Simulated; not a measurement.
# Electronic density of states of liquid Si₀.₆C₀.₄ at 3700 K

Liquid Si₀.₆C₀.₄ at 3700 K. The cell, 146 atoms, is a snapshot of molecular dynamics with a classical force field. Calculated with the PBE functional (a plane-wave cutoff of 420 eV and the Γ point alone). The curves show what each element contributes.

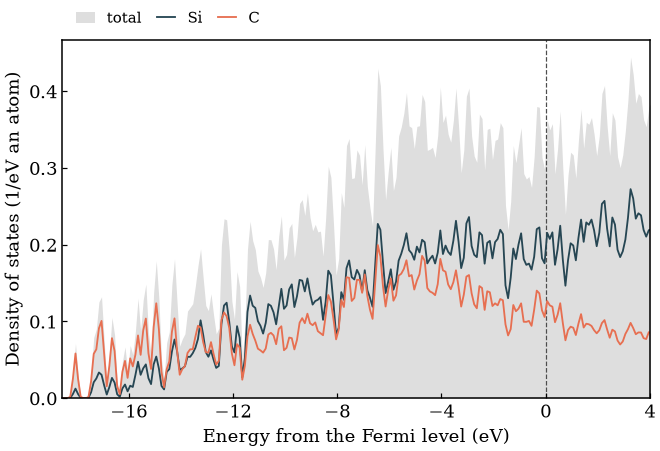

There is no gap: within half an eV of the Fermi level the cell has 0.34 states per eV and atom on average, a mix of Si p (50 %), C p (35 %) and Si s (15 %).

The run (SCF and DOS, PBE, Si44C29, 146 atoms, k-mesh 1×1×1, cutoff 420 eV) took 45 s on 4 threads of Arm Neoverse V1, shared host.
